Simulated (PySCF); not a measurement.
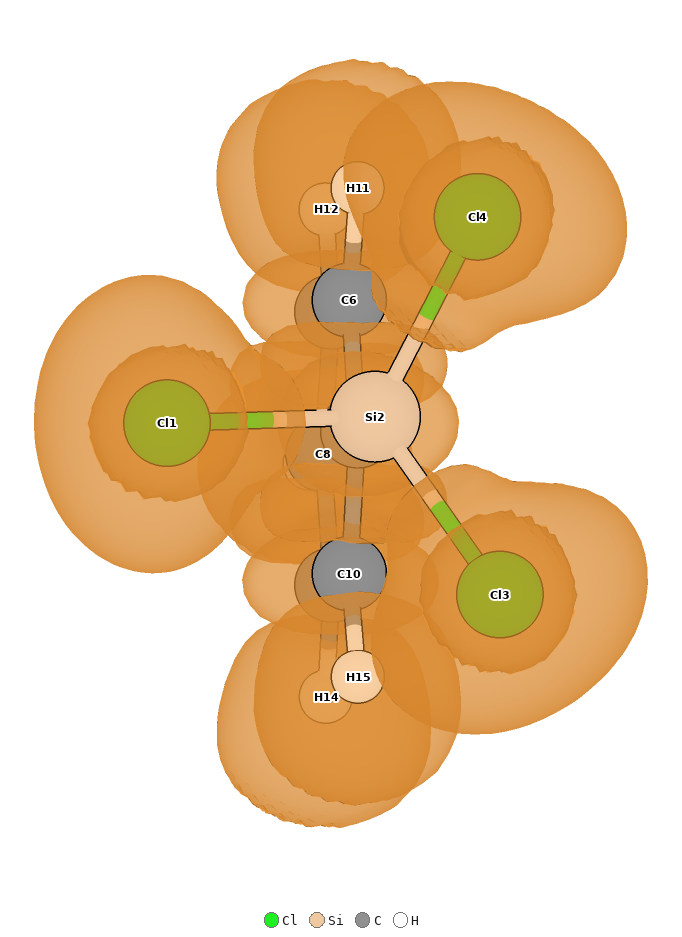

C$_{6}$H$_{5}$Cl$_{3}$Si (SMILES Cl[Si](Cl)(Cl)c1ccccc1). Isosurface of the electron localisation function at 0.75 (orange), seen at an oblique angle. Core shells and regions of very low density are left out.

Geometry: PBE0-D3(BJ)/def2-SVP.

Computed with CAM-B3LYP/def2-SVPD, SCF density, gas phase (PySCF).

Input

```
{"job": {"kind": "uv", "xc": "CAM-B3LYP", "basis": "def2-SVPD", "dynamic": true, "nstates": 6, "ntriplets": 0}, "charge": 0, "multiplicity": 1}
Cl     2.823414    -2.317489     0.509550
Si     2.374886    -0.398220    -0.066052
Cl     3.100315    -0.144782    -1.970139
Cl     3.365648     0.874974     1.203297
C      0.552176    -0.078871    -0.023827
C     -0.053644     0.467126     1.117104
C     -1.431589     0.667024     1.154326
C     -2.215631     0.328642     0.052002
C     -1.621833    -0.208041    -1.090063
C     -0.244627    -0.409675    -1.130288
H      0.556569     0.745081     1.980338
H     -1.895342     1.094155     2.046520
H     -3.296083     0.489771     0.080740
H     -2.234358    -0.465803    -1.957108
H      0.214940    -0.818193    -2.034173
```

Run with:

```sh
OMP_NUM_THREADS=1 python probes_run.py task.json out
```

### Where are the electrons localised?

The ELF exceeds this value in six regions between bonded C–C atoms (shared pairs), one region between bonded C–Si atoms (shared pairs), five regions around hydrogen nuclei and three regions on Cl in which the atom's valence shell and bonds are merged.

Values along some short contacts:
C–C (1.39 Å): the ELF peaks at about 0.95 between the atoms, as expected for a covalent bond. C–Si (1.85 Å): the ELF peaks at about 0.95 between the atoms, as expected for a shared electron pair.

Timing: the TDDFT CAM-B3LYP/def2-SVPD run behind this (15 atoms in its input) took 97 s (wall time) on one thread of AMD EPYC 7R43, with a peak memory of 1.3 GiB. The host was shared, so the time is rough.
